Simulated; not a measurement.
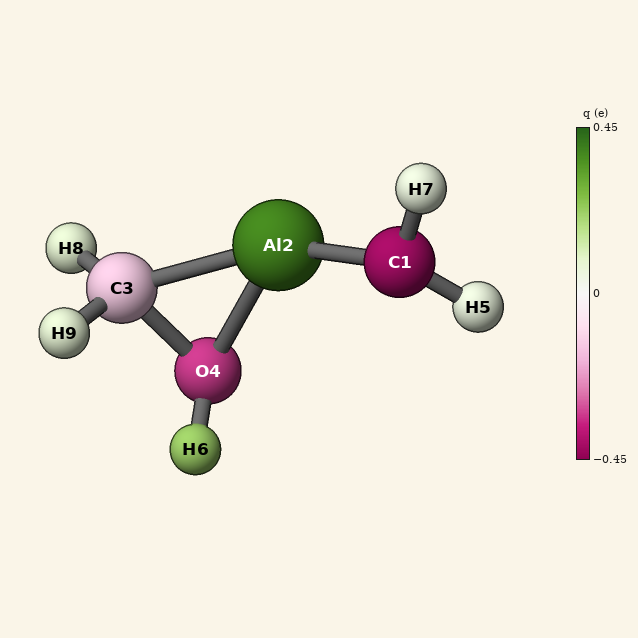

Atoms are coloured by their Mulliken charges. The geometry was computed by an optimisation with PBE-D4/def2-SVP. No frequency run is at hand to confirm it as a minimum. Level of theory: RKS PBE-D4/def2-SVP.

Q: Which atom carries the highest charge (most positive or least negative)?

A: Al2 (0.37 e).

Q: And the lowest?

A: C1 (−0.40 e).

List the Mulliken charges.

```
atom  value (e)
  C1      −0.40
 Al2       0.37
  C3      −0.13
  O4      −0.32
  H5       0.05
  H6       0.22
  H7       0.06
  H8       0.08
  H9       0.08
```

Mulliken values depend strongly on the basis set and can even reverse the polarity of a bond.

The run behind this (9 atoms in its input) needed 18 s (wall time) on 2 threads of Intel Xeon Platinum 8488C. The host was shared, so the time is rough. The program was a development build.
